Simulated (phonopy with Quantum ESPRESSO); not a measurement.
# Y₂C: zone-centre modes as displacements

A single layer of Y₂C with a hexagonal cell, 2.7 Å from its lowest to its highest nuclei. Drawn are two of the zone-centre modes. The arrows give direction and relative size of each atom's displacement. Modes computed with LDA in Quantum ESPRESSO and phonopy by finite displacements in a 1 × 1 × 1 supercell (12 × 12 × 1 k-points for the unit cell).

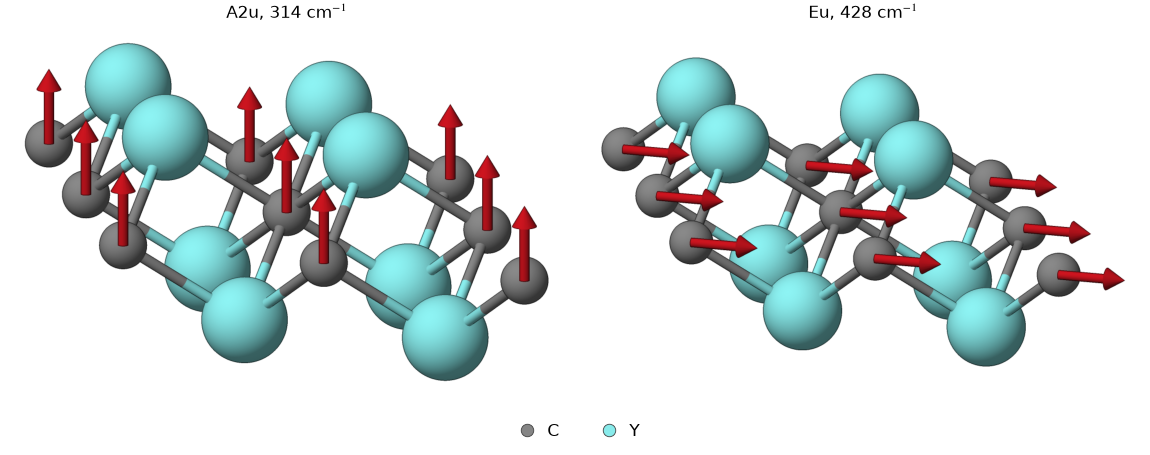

- The A2u mode at 314 cm⁻¹: C has 94 % of the kinetic energy.
- The Eu mode at 428 cm⁻¹ is twofold, so the motion can also point elsewhere; in it C has 94 % of the kinetic energy.

Measured cost: 16 min on 2 threads of Arm Neoverse V1, shared host (Quantum ESPRESSO, forces on displaced supercells, LDA, Y2C, 3 atoms, k-mesh 12×12×1, supercell 1×1×1).

[This study's Quantum ESPRESSO runs used version 7.5.]
